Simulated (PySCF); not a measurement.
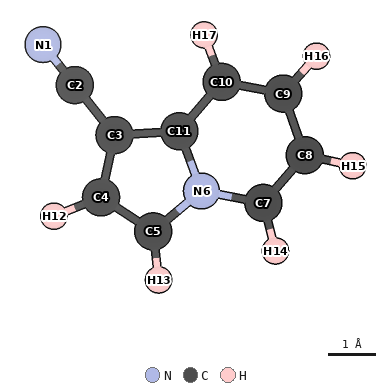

Starting structure of C$_{9}$H$_{6}$N$_{2}$. A ball-and-stick model, seen face on.

The start comes from GFN2-xTB. Its atoms were then displaced at random by about 0.01 Å.

Theory: PySCF 2.14.0, density-fitted response routines, PBE0-D3(BJ)/def2-SVP geometry optimisation, gas phase.

```xyz
17

N    -2.5231    3.1172    0.2142
C    -2.1023    2.0817    0.1434
C    -1.5733    0.8001    0.0582
C    -2.2254   -0.4152    0.0053
C    -1.3418   -1.4396   -0.0724
N    -0.0949   -0.8922   -0.0531
C     1.1259   -1.5168   -0.1048
C     2.2739   -0.7733   -0.0833
C     2.1946    0.6362    0.0254
C     0.9806    1.2541    0.0684
C    -0.1970    0.4833    0.0381
H    -3.3197   -0.5222    0.0260
H    -1.5191   -2.4825   -0.1279
H     1.0902   -2.5897   -0.1617
H     3.2102   -1.2847   -0.1214
H     3.1107    1.2147    0.0358
H     0.8941    2.3406    0.1200
```

**Predict the outcome.**

The energy falls by 0.254 eV in 5 geometry steps. N1 moves most after the best rigid fit: 0.070 Å. Largest moves by element: N 0.070 Å, H 0.056 Å, C 0.051 Å. Among the contacts that change: N1–C2 1.120 → 1.162 Å, C3–C4 1.380 → 1.420 Å, C5–H13 1.059 → 1.087 Å, C2–C3 1.389 → 1.414 Å. Among the angles between lasting bonds that change: C3–C4–C5 111.1° → 108.1°, N6–C5–H13 123.3° → 120.9°, C3–C4–H12 123.7° → 125.9°.

Step by step:

```
step  E − E(0), eV
   0        0.0000
   1       -0.2496
   2       -0.2501
   3       -0.2535
   4       -0.2534
   5       -0.2537
```

Final geometry:

```xyz
17

N    -2.5224    3.1868    0.2171
C    -2.1012    2.1061    0.1505
C    -1.5668    0.7990    0.0688
C    -2.2738   -0.4304    0.0048
C    -1.3519   -1.4503   -0.0666
N    -0.0941   -0.8958   -0.0509
C     1.1236   -1.5197   -0.1040
C     2.2688   -0.7801   -0.0746
C     2.2038    0.6388    0.0103
C     0.9845    1.2648    0.0631
C    -0.1963    0.4928    0.0319
H    -3.3550   -0.5448    0.0111
H    -1.4859   -2.5273   -0.1278
H     1.1035   -2.6082   -0.1681
H     3.2301   -1.2934   -0.1177
H     3.1250    1.2233    0.0335
H     0.8916    2.3501    0.1287
```

After the run, drawn alike:

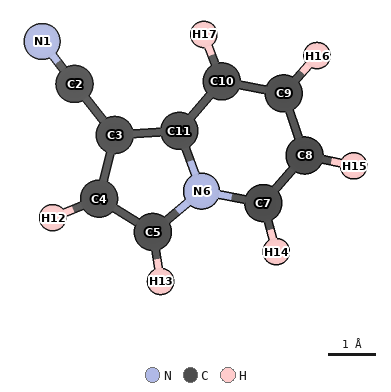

Timing: the PBE0-D3(BJ)/def2-SVP geometry optimisation behind this (17 atoms in its input) took 1.8 min on one thread of Arm Neoverse V1, with a peak memory of 0.84 GiB. The host was shared with other jobs, which can slow a run.
